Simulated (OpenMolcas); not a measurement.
# HS− (hydrosulfide): a chain of runs

Aim: the energy (UHF/3-21G), then the energy (CASSCF(2,2)/3-21G), then a single-point energy (CASPT2(2,2)/3-21G), then a single-point energy (SC-NEVPT2(2,2)/3-21G), then the energy (MRCI(2,2)/3-21G) of HS− (hydrosulfide). 

The results are computed with OpenMolcas 26.06.

### Step 1. The system as given

HS−: 2 atoms, total charge -1, spin state singlet. SMILES: `[SH-]`. The S1–H2 distance was set to 2.355 Å, away from the relaxed value.

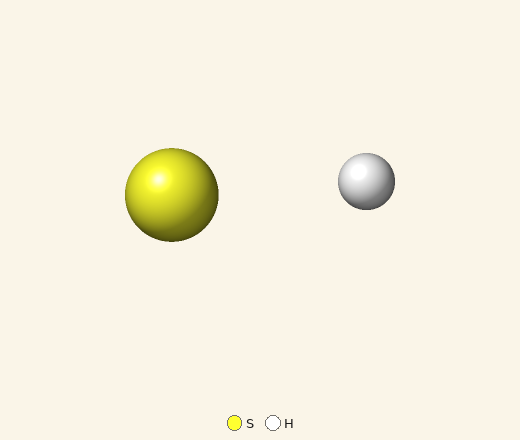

The structure, seen from a chosen angle (sulfur yellow, hydrogen white).

### Step 2. A single-point energy at UHF/3-21G (run 1)

Input file step1.input:

```
* HS Hartree-Fock
>>> EXPORT MOLCAS_PRINT=2

&gateway
 baslib=$CurrDir
 coord
 2
 angstrom
 S        1.436714      -0.469738       0.738731
 H       -0.574700       0.187900      -0.295500
 basis=3-21G
 group=NoSym

&seward

&scf
 uhf
 charge=-1
 scramble=0.25
 prorbitals=1 1
```

The basis set 3-21G is read from a file made from the Basis Set Exchange's data (not shown).

On the command line:

```sh
$ export MOLCAS_MEM=1860
$ pymolcas step1.input > step1.log
```

What it wrote:

```text
--- Start Module: gateway ---
[...]
--- Stop Module: gateway /rc=_RC_ALL_IS_WELL_ ---
--- Start Module: seward ---
[...]
      Basis functions           15
--- Stop Module: seward /rc=_RC_ALL_IS_WELL_ ---
[...]
--- Start Module: scf ---
[...]
       Convergence after  31 Iterations
[...]
::    Total SCF energy                               -396.0729645979
[...]
      Total spin, S                                     0.5106372480
[...]
      Total electronic charge=   18.000000
      Total            charge=   -1.000000
[...]
      Dipole Moment (debye):
      Origin of the operator (angstrom)=    1.3752   -0.4496    0.7071
                   X=  2.8782E-01               Y= -9.4105E-02               Z=  1.4799E-01           Total=  3.3705E-01
      Center of Charge (angstrom)
[...]
--- Stop Module: scf /rc=_RC_ALL_IS_WELL_ ---
[...]
```

Run time: 3.9 s. Hardware: 1 thread of Intel Xeon Platinum 8488C (Sapphire Rapids), shared host; peak memory 0.37 GiB.

### Step 3. The energy at CASSCF(2,2)/3-21G (run 2)

Input file step2.inp:

```
>>> EXPORT MOLCAS_PRINT=2
&GATEWAY
BASLIB=$CurrDir
COORD
2
angstrom
S        1.436714      -0.469738       0.738731
H       -0.574700       0.187900      -0.295500
BASIS=3-21G
GROUP=NoSym
&SEWARD
&RASSCF
FILEORB=$CurrDir/step1.UnaOrb
SPIN=1
NACTEL=2 0 0
INACTIVE=8
RAS2=2
ORBLISTING=Nothing
```

The basis set 3-21G is read from a file made from the Basis Set Exchange's data (not shown).

On the command line:

```sh
$ export MOLCAS_MEM=1860
$ pymolcas step2.inp > step2.log
```

What it wrote:

```text
--- Start Module: gateway ---
[...]
--- Stop Module: gateway /rc=_RC_ALL_IS_WELL_ ---
--- Start Module: seward ---
[...]
      Basis functions           15
--- Stop Module: seward /rc=_RC_ALL_IS_WELL_ ---
[...]
--- Start Module: rasscf ---
[...]
      Number of active orbitals                  2
[...]
      Spin quantum number                      0.0
[...]
      Active orbitals                            2
[...]
      Number of CSFs                             3
[...]
      Number of root(s) required                 1
[...]
      Convergence after 10 iterations
[...]
      printout of CI-coefficients larger than  0.05 for root  1
      energy=    -396.095190
      conf/sym  11     Coeff  Weight
             1  20  -0.92632 0.85806
             3  02   0.37675 0.14194
      Natural orbitals and occupation numbers for root  1
      sym 1:   1.716126   0.283874
      ************************************************************************************************************************
      *                                                    Final results                                                     *
[...]
::    RASSCF root number  1 Total energy:   -396.09519011
[...]
      Total electronic charge=   18.000000
      Total            charge=   -1.000000
[...]
      Dipole Moment (debye):
      Origin of the operator (angstrom)=    1.3752   -0.4496    0.7071
                   X=  6.1913E-01               Y= -2.0242E-01               Z=  3.1834E-01           Total=  7.2501E-01
      Center of Charge (angstrom)
[...]
--- Stop Module: rasscf /rc=_RC_ALL_IS_WELL_ ---
[...]
```

It took 3 s on 1 thread of Intel Xeon Platinum 8488C (Sapphire Rapids), shared host; peak memory 0.37 GiB.

### Step 4. A single-point energy at CASPT2(2,2)/3-21G (run 3)

Input file step3.input:

```
&GATEWAY
 BasLib=$CurrDir
 Coord
 2
 angstrom
 S        1.436714      -0.469738       0.738731
 H       -0.574700       0.187900      -0.295500
 Basis=3-21G
 Group=NoSym

&SEWARD

&RASSCF
 FileOrb=$CurrDir/step2.RasOrb
 Spin=1
 Nactel=2 0 0
 Inactive=8
 Ras2=2
 OrbListing=Nothing

&CASPT2
 Imaginary=0.1
 Frozen=5
```

The basis set 3-21G is read from a file made from the Basis Set Exchange's data (not shown).

On the command line:

```sh
$ export MOLCAS_MEM=1860
$ pymolcas step3.input > step3.log
```

What it wrote:

```text
--- Start Module: gateway ---
[...]
--- Stop Module: gateway /rc=_RC_ALL_IS_WELL_ ---
[...]
      Basis functions           15
[...]
--- Start Module: rasscf ---
[...]
      Number of active orbitals                  2
[...]
      Spin quantum number                      0.0
[...]
      Active orbitals                            2
[...]
      Number of CSFs                             3
[...]
      Number of root(s) required                 1
[...]
      Convergence after  4 iterations
[...]
      printout of CI-coefficients larger than  0.05 for root  1
      energy=    -396.095190
      conf/sym  11     Coeff  Weight
             1  20  -0.92632 0.85806
             3  02   0.37674 0.14194
      Natural orbitals and occupation numbers for root  1
      sym 1:   1.716127   0.283873
      ************************************************************************************************************************
      *                                                    Final results                                                     *
[...]
::    RASSCF root number  1 Total energy:   -396.09519011
[...]
      Total electronic charge=   18.000000
      Total            charge=   -1.000000
[...]
      Dipole Moment (debye):
      Origin of the operator (angstrom)=    1.3752   -0.4496    0.7071
                   X=  6.1911E-01               Y= -2.0242E-01               Z=  3.1834E-01           Total=  7.2499E-01
      Center of Charge (angstrom)
[...]
--- Stop Module: rasscf /rc=_RC_ALL_IS_WELL_ ---
--- Start Module: caspt2 ---
[...]
      E2 (Variational):          -0.0351789146
      Total energy:            -396.1303690241
[...]
      Reference weight:           0.98384
[...]
::    CASPT2 Root  1     Total energy:   -396.13036902
[...]
--- Stop Module: caspt2 /rc=_RC_ALL_IS_WELL_ ---
[...]
```

It took 3 s on 1 thread of Intel Xeon Platinum 8488C (Sapphire Rapids), shared host; peak memory 0.37 GiB.

### Step 5. A single-point energy at SC-NEVPT2(2,2)/3-21G (run 4)

Input file step4.input:

```
&GATEWAY
  BasLib = $CurrDir
  Coord
  2
  angstrom
  S        1.436714      -0.469738       0.738731
  H       -0.574700       0.187900      -0.295500
  Basis = 3-21G
  Group = NoSym

&SEWARD

&RASSCF
  FileOrb = $CurrDir/step2.RasOrb
  Spin = 1
  Nactel = 2 0 0
  Inactive = 8
  Ras2 = 2
  OrbListing = Nothing

&CASPT2
  SC-NEVPT2
  Frozen = 5
```

The basis set 3-21G is read from a file made from the Basis Set Exchange's data (not shown).

On the command line:

```sh
$ export MOLCAS_MEM=1860
$ pymolcas step4.input > step4.log
```

What it wrote:

```text
--- Start Module: gateway ---
[...]
--- Stop Module: gateway /rc=_RC_ALL_IS_WELL_ ---
[...]
      Basis functions           15
[...]
--- Start Module: rasscf ---
[...]
      Number of active orbitals                  2
[...]
      Spin quantum number                      0.0
[...]
      Active orbitals                            2
[...]
      Number of CSFs                             3
[...]
      Number of root(s) required                 1
[...]
      Convergence after  4 iterations
[...]
      printout of CI-coefficients larger than  0.05 for root  1
      energy=    -396.095190
      conf/sym  11     Coeff  Weight
             1  20  -0.92632 0.85806
             3  02   0.37674 0.14194
      Natural orbitals and occupation numbers for root  1
      sym 1:   1.716127   0.283873
      ************************************************************************************************************************
      *                                                    Final results                                                     *
[...]
::    RASSCF root number  1 Total energy:   -396.09519011
[...]
      Total electronic charge=   18.000000
      Total            charge=   -1.000000
[...]
      Dipole Moment (debye):
      Origin of the operator (angstrom)=    1.3752   -0.4496    0.7071
                   X=  6.1911E-01               Y= -2.0242E-01               Z=  3.1834E-01           Total=  7.2499E-01
      Center of Charge (angstrom)
[...]
--- Stop Module: rasscf /rc=_RC_ALL_IS_WELL_ ---
--- Start Module: caspt2 ---
[...]
      E2 (Variational):          -0.0346075387
[...]
      E2 (Variational):          -0.0346019903
      Total energy:            -396.1297920998
[...]
      Reference weight:           0.98461
[...]
::    SC-NEVPT2 Root  1     Total energy:   -396.12979210
[...]
--- Stop Module: caspt2 /rc=_RC_ALL_IS_WELL_ ---
[...]
```

Run time: 3.6 s. Hardware: 1 thread of Intel Xeon Platinum 8488C (Sapphire Rapids), shared host; peak memory 0.37 GiB.

### Step 6. A single-point energy at MRCI(2,2)/3-21G (run 5)

Input file step5.input:

```
* HS MRCI

&GATEWAY
 BasLib=$CurrDir
 Coord
 2
 angstrom
 S        1.436714      -0.469738       0.738731
 H       -0.574700       0.187900      -0.295500
 Basis=3-21G
 Group=NoSym

&SEWARD

&RASSCF
 FileOrb=$CurrDir/step2.RasOrb
 Spin=1
 Nactel=2 0 0
 Inactive=8
 Ras2=2
 OrbListing=Nothing

&MOTRA
 LumOrb
 Frozen=5

&GUGA
 Electrons=8
 Spin=1
 Inactive=3
 Active=2
 CIAll=1

&MRCI
 SDCI
```

The basis set 3-21G is read from a file made from the Basis Set Exchange's data (not shown).

On the command line:

```sh
$ export MOLCAS_MEM=1860
$ pymolcas step5.input > step5.log
```

What it wrote:

```text
--- Start Module: gateway ---
[...]
--- Stop Module: gateway /rc=_RC_ALL_IS_WELL_ ---
[...]
      Basis functions           15
[...]
      Number of active orbitals                  2
[...]
      Spin quantum number                      0.0
[...]
      Active orbitals                            2
[...]
      Number of CSFs                             3
[...]
      Number of root(s) required                 1
[...]
      Convergence after  4 iterations
[...]
      printout of CI-coefficients larger than  0.05 for root  1
      energy=    -396.095190
      conf/sym  11     Coeff  Weight
             1  20  -0.92632 0.85806
             3  02   0.37674 0.14194
      Natural orbitals and occupation numbers for root  1
      sym 1:   1.716127   0.283873
      ************************************************************************************************************************
      *                                                    Final results                                                     *
[...]
::    RASSCF root number  1 Total energy:   -396.09519011
[...]
      Dipole Moment (debye):
      Origin of the operator (angstrom)=    1.3752   -0.4496    0.7071
                   X=  6.1911E-01               Y= -2.0242E-01               Z=  3.1834E-01           Total=  7.2499E-01
      Center of Charge (angstrom)
[...]
--- Start Module: guga ---
[...]
--- Stop Module: guga /rc=_RC_ALL_IS_WELL_ ---
[...]
       (But an ACPF correction will be computed)
       USE THE DEFAULT ACPF G-VALUE GFAC=  0.25000000000000000
[...]
                      CI ENERGY:  -396.13638400
[...]
                ACPF CORRECTION:    -0.00071129
[...]
      Total electronic charge=   18.000000
      Total            charge=   -1.000000
[...]
     ACPF CORRECTION:     -0.00071129
[...]
  CI State   1     Total energy:   -396.13638400     QDav:     -0.00095387     QACPF:     -0.00071129
[...]
```

Run time: 3.6 s. Hardware: 1 thread of Intel Xeon Platinum 8488C (Sapphire Rapids), shared host; peak memory 0.37 GiB.

### Step 7. What came out

| quantity | value |
| --- | --- |
| run 1, UHF/3-21G: total energy | -396.07296 Eh |
| run 1, UHF/3-21G: HOMO energy | -1.54 eV |
| run 1, UHF/3-21G: LUMO energy | 8.80 eV |
| run 1, UHF/3-21G: HOMO–LUMO gap (to an unbound level, set by the basis) | 10.34 eV |
| run 1, UHF/3-21G: ⟨S²⟩ | 0.771 |
| run 2, CASSCF(2,2)/3-21G: total energy | -396.09519 Eh |
| run 3, CASPT2(2,2)/3-21G: total energy | -396.13037 Eh |
| run 4, SC-NEVPT2(2,2)/3-21G: total energy | -396.12979 Eh |
| run 5, MRCI(2,2)/3-21G: total energy | -396.13638 Eh |

What this shows: ⟨S²⟩ (run 1, UHF/3-21G) is 0.77 where a pure singlet has 0.00: the reference is spin-contaminated.
